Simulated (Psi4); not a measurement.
## Single-point calculation of SiH3OF

- system: SiH3OF, SMILES O[SiH2]F
- method: BP86/def2-SVP, RKS (Psi4 1.11)

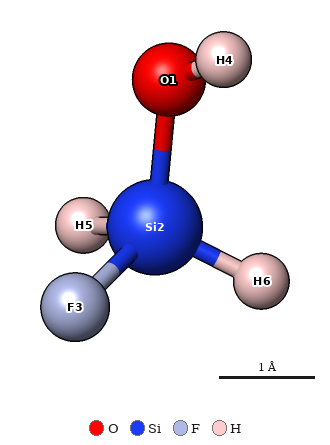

Figure 1. The input geometry (ball-and-stick view, seen at an oblique angle; atoms are numbered from 1 in the order of the input). Bond lengths as drawn: F–Si 1.60 Å, H–O 0.96 Å, H–Si 1.26 to 1.47 Å and O–Si 1.63 Å.

Input file (job.dat)
```
memory 1600 MB

molecule geom {
  0 1
  O     -0.841978     0.000064    -0.850035
  Si     0.389822     0.199964     0.197965
  F      0.192322    -0.713536     1.491865
  H     -1.702678     0.359464    -0.631535
  H      1.607122    -0.249236    -0.501735
  H      0.455100     1.385600     0.617600
  symmetry c1
}


e_tot = energy('bp86/def2-SVP')
```

Run as:
```bash
psi4 -i job.dat -o job.out -n 1
```

The program's output
```
Psi4 1.11 release

   => Loading Basis Set <=

    Name: DEF2-SVP
    Role: ORBITAL
    Keyword: BASIS

         ---------------------------------------------------------
                                   SCF
                              RKS Reference
                        1 Threads,   1525 MiB Core
         ---------------------------------------------------------

  ==> Geometry <==

    Molecular point group: c1
    Full point group: C1

    Geometry (in Angstrom), charge = 0, multiplicity = 1:

       Center              X                  Y                   Z               Mass
    ------------   -----------------  -----------------  -----------------  -----------------
         O           -0.864022879170     0.097847697328    -1.149541722585    15.994914619570
         SI           0.367777120830     0.297747697328    -0.101541722585    27.976926534650
         F            0.170277120830    -0.615752302672     1.192358277415    18.998403162730
         H           -1.724722879170     0.457247697328    -0.931041722585     1.007825032230
         H            1.585077120830    -0.151452302672    -0.801241722585     1.007825032230
         H            0.433055120830     1.483383697328     0.318093277415     1.007825032230

  Running in c1 symmetry.

  Rotational constants: A =      0.83582  B =      0.25025  C =      0.20773 [cm^-1]
  Rotational constants: A =  25057.28848  B =   7502.33085  C =   6227.72691 [MHz]
  Nuclear repulsion =  120.701135817619289

  Charge       = 0
  Multiplicity = 1
  Electrons    = 34
  Nalpha       = 17
  Nbeta        = 17

  ==> Algorithm <==

  SCF Algorithm Type is DF.
  DIIS enabled.
  MOM disabled.
  Fractional occupation disabled.
  Guess Type is SAD.
  Energy threshold   = 1.00e-06
  Density threshold  = 1.00e-06
  Integral threshold = 1.00e-12

  ==> Primary Basis <==

  Basis Set: DEF2-SVP
    Blend: DEF2-SVP
    Number of shells: 29
    Number of basis functions: 61
    Number of Cartesian functions: 64
    Spherical Harmonics?: true
    Max angular momentum: 2

  ==> DFT Potential <==

   => LibXC <=

    Version 7.1.2

   => Composite Functional: BP86 <=

    BP86 GGA Exchange-Correlation Functional

    Deriv               =              1
    GGA                 =           TRUE
    Meta                =          FALSE

    Exchange Hybrid     =          FALSE
    MP2 Hybrid          =          FALSE

   => Exchange Functionals <=

    1.0000     XC_GGA_X_B88

   => Correlation Functionals <=

    1.0000     XC_GGA_C_P86

   => LibXC Density Thresholds  <==

    XC_GGA_C_P86:  1.00E-15
    XC_GGA_X_B88:  1.00E-15

   => Molecular Quadrature <=

    Radial Scheme          =       TREUTLER
    Pruning Scheme         =           NONE
    Nuclear Scheme         =       TREUTLER

    Blocking Scheme        =         OCTREE
    BS radius alpha        =              1
    Pruning alpha          =              1
    Radial Points          =             75
    Spherical Points       =            302
    Total Points           =         130579
    Total Blocks           =           1041
    Max Points             =            255
    Max Functions          =             60
    Weights Tolerance      =       1.00E-15

   => Loading Basis Set <=

    Name: (DEF2-SVP AUX)
    Role: JKFIT
    Keyword: DF_BASIS_SCF

  ==> Integral Setup <==

  DFHelper Memory: AOs need 0.011 GiB; user supplied 0.921 GiB.
  SCF_SUBTYPE=INCORE selected. In-core MEM_DF algorithm will be used.
  Using in-core AOs.

  ==> MemDFJK: Density-Fitted J/K Matrices <==

    J tasked:                   Yes
    K tasked:                    No
    wK tasked:                   No
    Memory [MiB]:               943
    Algorithm:                 Core
    Schwarz Cutoff:           1E-12
    Mask sparsity (%):       0.1612
    Fitting Condition:        1E-10

   => Auxiliary Basis Set <=

  Basis Set: (DEF2-SVP AUX)
    Blend: DEF2-UNIVERSAL-JKFIT
    Number of shells: 106
    Number of basis functions: 336
    Number of Cartesian functions: 401
    Spherical Harmonics?: true
    Max angular momentum: 4

  Cached 100.0% of DFT collocation blocks in 0.197 [GiB].

  Minimum eigenvalue in the overlap matrix is 1.7399236665E-02.
  Reciprocal condition number of the overlap matrix is 4.0825119117E-03.
    Using symmetric orthogonalization.

  ==> Pre-Iterations <==

  SCF Guess: Superposition of Atomic Densities via on-the-fly atomic UHF (no occupation information).

   -------------------------
    Irrep   Nso     Nmo
   -------------------------
     A         61      61
   -------------------------
    Total      61      61
   -------------------------

  ==> Iterations <==

                           Total Energy        Delta E     RMS |[F,P]|

   @DF-RKS iter SAD:  -465.91497181349519   -4.65915e+02   0.00000e+00
   @DF-RKS iter   1:  -466.00375385910991   -8.87820e-02   1.24441e-02 ADIIS/DIIS
   @DF-RKS iter   2:  -465.35743954530960    6.46314e-01   2.39605e-02 ADIIS/DIIS
   @DF-RKS iter   3:  -466.21035949734596   -8.52920e-01   2.42772e-03 ADIIS/DIIS
   @DF-RKS iter   4:  -466.21756710133121   -7.20760e-03   1.58969e-03 ADIIS/DIIS
   @DF-RKS iter   5:  -466.22043929567246   -2.87219e-03   4.01913e-04 ADIIS/DIIS
   @DF-RKS iter   6:  -466.22068740594250   -2.48110e-04   4.95465e-05 DIIS
   @DF-RKS iter   7:  -466.22069211891449   -4.71297e-06   8.56862e-06 DIIS
   @DF-RKS iter   8:  -466.22069226994660   -1.51032e-07   1.08660e-06 DIIS
   @DF-RKS iter   9:  -466.22069227208874   -2.14214e-09   1.61237e-07 DIIS
  Energy and wave function converged.

  ==> Post-Iterations <==

   Electrons on quadrature grid:
      Ntotal   =   34.0000008740 ; deviation = 8.740e-07

    Orbital Energies [Eh]
    ---------------------

    Doubly Occupied:

       1A    -65.484258     2A    -24.267729     3A    -18.788604
       4A     -5.099430     5A     -3.515671     6A     -3.513563
       7A     -3.511428     8A     -1.056904     9A     -0.917507
      10A     -0.531594    11A     -0.455027    12A     -0.403808
      13A     -0.385516    14A     -0.357000    15A     -0.321282
      16A     -0.297308    17A     -0.285610

    Virtual:

      18A      0.009418    19A      0.026303    20A      0.068115
      21A      0.105069    22A      0.131508    23A      0.169903
      24A      0.275065    25A      0.381196    26A      0.393565
      27A      0.407214    28A      0.455271    29A      0.471784
      30A      0.513887    31A      0.601671    32A      0.787620
      33A      0.802157    34A      0.921945    35A      0.936577
      36A      1.012887    37A      1.074545    38A      1.106415
      39A      1.188130    40A      1.201534    41A      1.221651
      42A      1.379195    43A      1.440355    44A      1.500538
      45A      1.593691    46A      1.644993    47A      1.662756
      48A      1.752384    49A      2.027573    50A      2.140055
      51A      2.235449    52A      2.613821    53A      2.768671
      54A      2.858430    55A      2.966985    56A      2.999592
      57A      3.075425    58A      3.088085    59A      3.112633
      60A      3.458400    61A      3.569795

    Final Occupation by Irrep:
              A
    DOCC [    17 ]
    NA   [    17 ]
    NB   [    17 ]

  @DF-RKS Final Energy:  -466.22069227208874

   => Energetics <=

    Nuclear Repulsion Energy =            120.7011358176192886
    One-Electron Energy =                -886.0458408479908030
    Two-Electron Energy =                 340.3861174736694011
    DFT Exchange-Correlation Energy =     -41.2621047153866130
    Empirical Dispersion Energy =           0.0000000000000000
    VV10 Nonlocal Energy =                  0.0000000000000000
    Total Energy =                       -466.2206922720887405

Computation Completed

Properties will be evaluated at   0.000000,   0.000000,   0.000000 [a0]

Properties computed using the SCF density matrix

 Multipole Moments:

 ------------------------------------------------------------------------------------
     Multipole            Electronic (a.u.)      Nuclear  (a.u.)        Total (a.u.)
 ------------------------------------------------------------------------------------

 L = 1.  Multiply by 2.5417464519 to convert [e a0] to [Debye]
 Dipole X            :         -0.5125434            0.1182971           -0.3942463
 Dipole Y            :         -1.6627961            2.2651348            0.6023387
 Dipole Z            :          2.3963502           -2.4583137           -0.0619635
 Magnitude           :                                                    0.7225521

 ------------------------------------------------------------------------------------

	total time  =          7 seconds =       0.12 minutes

    Psi4 run time: 0:00:07.73
```

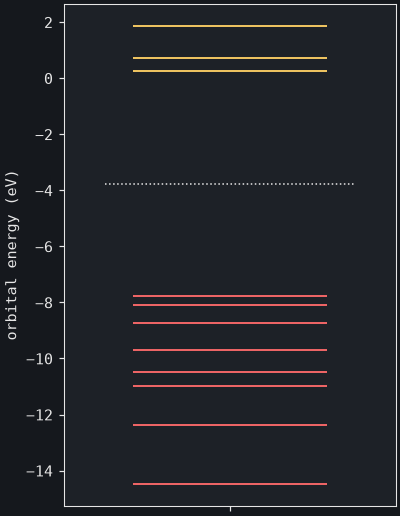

Figure 2. Orbital energies near the frontier; the dotted line parts filled from empty levels, and levels within 0.02 eV of each other stand side by side. Highest filled −7.77 eV, lowest empty 0.26 eV, 8.03 eV apart.

Results in brief

- outcome: converged
- total energy: −466.220692 hartree
- basis functions: 61
- HOMO: −7.77 eV
- LUMO: 0.26 eV
- dipole moment: 1.84 D
- hardware: 1 thread of Intel Xeon @ 2.50GHz (Skylake/Cascade Lake), 189 GiB of memory available, shared host
- wall time: 11 s
- peak memory: 0.41 GiB
